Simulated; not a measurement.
## Single-point calculation of Al$_{3}$Cu$_{2}$

The run: single-point calculation of Al$_{3}$Cu$_{2}$ (5 atoms in the cell). Method and program: DFT, PBE, plane waves, PAW, no spin polarisation.

The structure was made by a generator, so it may or may not be a known phase. The run did not end well. Figures and captions count atoms from 1; the log counts them from 0 in places.

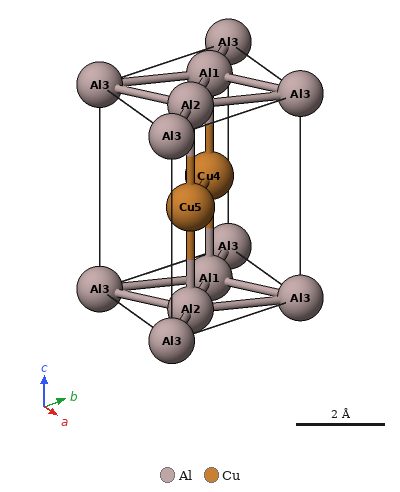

*The input geometry (ball-and-stick view of the cell of the calculation, seen slightly off an axis; atoms are numbered from 1 in the order of the input).*

Near neighbours in the crystal (not all of them lie inside the picture): Al has 6 Al at 2.69 Å and 2 Cu at 2.43 Å; Al has 6 Al at 2.69 Å; Cu has 2 Al at 2.43 Å and 3 Cu at 2.69 Å.

Input file
```yaml
crystal:
  lattice:
    - [4.6562076601, 0.0, 0.0]
    - [-2.3281038301, 4.032394119, 0.0]
    - [0.0, 0.0, 4.864126115]
  atoms:
    - { symbol: Al, position: [0.3333333333, 0.6666666667, 0.0] }
    - { symbol: Al, position: [0.6666666667, 0.3333333333, 0.0] }
    - { symbol: Al, position: [0.0, 0.0, 0.0] }
    - { symbol: Cu, position: [0.3333333333, 0.6666666667, 0.5] }
    - { symbol: Cu, position: [0.6666666667, 0.3333333333, 0.5] }
basis:
  ecutwfc: 420
kpoints:
  mp_grid: { grid: [12, 12, 8] }
hamiltonian:
  xc: pbe
scf:
  occupations: { method: gaussian, width: 0.1 }
  max_iter: 2
output:
  forces: true
  eigenvalues: true
  stress: true
```

Launched with:
```bash
dft run input.yaml --threads 1 --pin off --max-ram 2560MiB --backend cpu --events-out ev --progress --plain --runs-dir out
```

The program's output
```
Engine: dft, x86_64-unknown-linux-gnu
Pseudopotentials: kind: paw
Pseudopotential: Al, paw, valence charge 3, recommended cutoff 420 eV (normal), Al.paw
Pseudopotential: Cu, paw, valence charge 19, recommended cutoff 420 eV (normal), Cu.paw
Functional definition: PBE
  parameter kappa = 0.804
  parameter beta = 0.06672455060314922
  exchange = pbe_x(kappa = kappa, mu = beta*pi^2/3)
  correlation = pbe_c(beta = beta)
Crystal: 5 atoms, lattice volume = 91.327 Å³
Basis set: ecut = 420 eV, 1787 PW (Γ), exchange–correlation on 64×64×72 points (8 copies of the dense FFT grid, shifted against one another)
Bands: 29, of which v1, the nominal top of the filled ones, is band 24 counted from 1 (23 counted from 0)
Symmetry: 24 space group operations
Space group: P6/mmm (ITA 191), of the structure as read, at distance tolerance 4.5e-5 Å
k-points: 95 of 1152
Non-local potential: Al, projectors of the file, l = 0: 2, l = 1: 2, l = 2: 1
Non-local potential: Cu, projectors of the file, l = 0: 3, l = 1: 2, l = 2: 3, l = 3: 1
PAW form: soft (Blöchl's): semilocal exchange-correlation on the pseudo side does not see the compensation charge
PAW one-centre angular grid: Al, 110 points (default); XC on 64 Gauss nodes
PAW one-centre angular grid: Cu, 590 points (default); XC on 64 Gauss nodes
Initial density: superposition of atomic densities (neutral atoms: chi_scale 0, normalization atom), corrected by the library's trained network
Initial wavefunctions: pseudopotential atomic-orbital guess
Functional: x = pbe(κ = 0.804, μ = 0.2195149727645171), c = pbe(β = 0.06672455060314922)
SCF iter   1: F=—  HF=-14860.665491 eV  |F-HF|=—  |Δ(HF+E_count)|=         —  Δρ=3.95e-3  dr2=1.45e-2  ethr=1.77e-3  ⟨swp⟩=4.3  Hψ=26111  notcnv=0
preconditioner: auto → Kerker (q_TF=auto, 2.442 Å⁻¹)  [metal: Δε(μ)=0.013 eV  Ē_g=5.767 eV  σ=0.100 eV  W_gap=0.07  n_scr=20 (ndim 8)  ℏωp=21.6 eV  f_vac=0.006  D(μ)=2.24/eV (n_scr^D=20)]
SCF iter   2: F=—  HF=-14860.663926 eV  |F-HF|=—  |Δ(HF+E_count)|=   1.57e-3  Δρ=1.46e-3  dr2=2.84e-3  ethr=3.08e-5  ⟨swp⟩=3.0  Hψ=14423  notcnv=0
Error: did not converge after 2 iterations: dr2 = 2.84e-3 (threshold 1.00e-7), under the density mixer `msr1`, which `scf.mixing.algorithm: auto` chose by the deck's other keys (type `scf.mixing.algorithm: msr1` to keep it); raise `scf.max_iter`, which need not help a stalled SCF, or adjust the mixing (`scf.mixing`) or, under a smearing, its width (`scf.occupations.width`, in either direction: another width is another result); this SCF holds its density and magnetisation to the symmetry operations that it keeps, and cannot end on a state that breaks one of them: if the state sought breaks one, re-run with `crystal.symmetry.detect: false`, without `crystal.symmetry.time_reversal: true`, on a non-collinear deck whose state breaks time reversal, with `crystal.symmetry.time_reversal: false` beside it (there exact exchange or a DFT+U term alone can polarise the run; a magnetic state wants starting moments), where the deck allows it (that run may end on another state, and need not converge either); this run sums exchange and correlation on more points than the dense box has (`basis.xc_grid`), where a deck that converges on the dense box may not converge: try another level (where the key is left out runs that use forces, runs that use the stress, dielectric runs by a finite field, finite-displacement phonons, runs of phonons.displacement_patterns under a GGA or a meta-GGA, phonons by method: dfpt, dielectric runs by the response, runs on support functions, runs on PAW files under a meta-GGA or a hybrid on one, runs at kind: all_electron or under a hybrid on a GGA, runs under a text's formulas of a gradient, and runs on PAW files that evaluate rPW86 or Becke's exchange or LYP's correlation can take a finer level, which can go by the root key accuracy; a number is taken as typed), or, where it is served, `1`, the dense box, on which forces and the stress change with where the atoms sit on the grid; a lower level also moves a field's Born charges, by the response (dielectric, § Limitations, in the input reference) or by a finite field; under a meta-GGA, try another mixer (`scf.mixing.algorithm: anderson` or `broyden`); mind that the stability of the state on which such a run converges can go unchecked at the default of `scf.lower_state_search`; see `basis.xc_grid`, Limitations — the other mixer that `auto` picks from is left to try (`scf.mixing.algorithm: broyden`); it can need more iterations, either can converge an SCF that the other leaves open, and the two can end on different states; the input reference at `scf.mixing.algorithm` says more, and from which start to try it
```

What the run reported

| quantity | value |
| --- | --- |
| outcome | not converged |
| space group (tolerance 0.01 Å) | P6/mmm (191) |
| hardware | 1 thread of Intel Xeon (Sapphire Rapids), 32 GiB of memory available, shared host |
| wall time | 5.6 s |
| peak memory | 0.49 GiB |

Diagnosis

This input holds a deliberate fault: too few SCF iterations. The cap is below what the field needs. The run did not converge: “did not converge after 2 iterations: dr2 = 2.84e-3 (threshold 1.00e-7), under the density mixer `msr1`, which `scf.mixing.algorithm: auto` chose by the deck's other keys (type `scf.mixing.algorithm: msr1` to keep it) …” Its last values are not results.
